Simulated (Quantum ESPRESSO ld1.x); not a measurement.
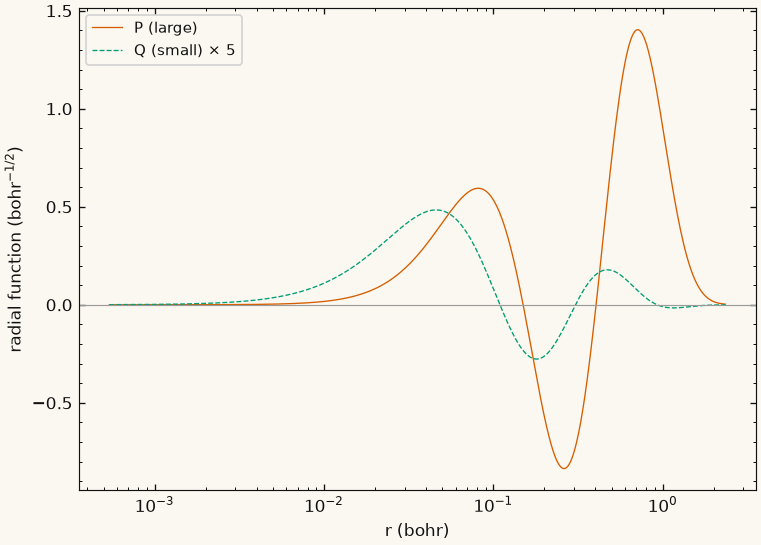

The Np²⁴⁺ ion in the configuration [Xe] 4f14 5d1 (open shells shared over both j by 2j + 1). Level of theory: Dirac Kohn-Sham, LDA (Slater exchange, Perdew-Zunger correlation), spin-unpolarised, spherical densities, point nucleus. Computed with Quantum ESPRESSO ld1.x 7.5.

```
 &input
    atom='Np',
    iswitch=1,
    rel=2,
    dft='PZ',
    config='[Xe] 4f14 5d1',
    rel_dist='average',
    verbosity='high',
    lsmall=.true.,
    prefix='ld1',
    max_out_wfc=37,
    file_charge='ld1.rho',
 /
```

The plot shows the large and small radial components of the 5d3/2 spinor.

### Describe it and give its main numbers.

The spinor has κ = 2: the large component has l = 2 and 2 radial nodes (r = 0.150 and 0.404 bohr), the small one has l = 1. The small component carries 0.11 % of the norm; ⟨r⟩ = 0.735 bohr and the eigenvalue is −613.1 eV.

Cost: the run behind this took 0.79 s of wall time on one thread (processor not recorded).
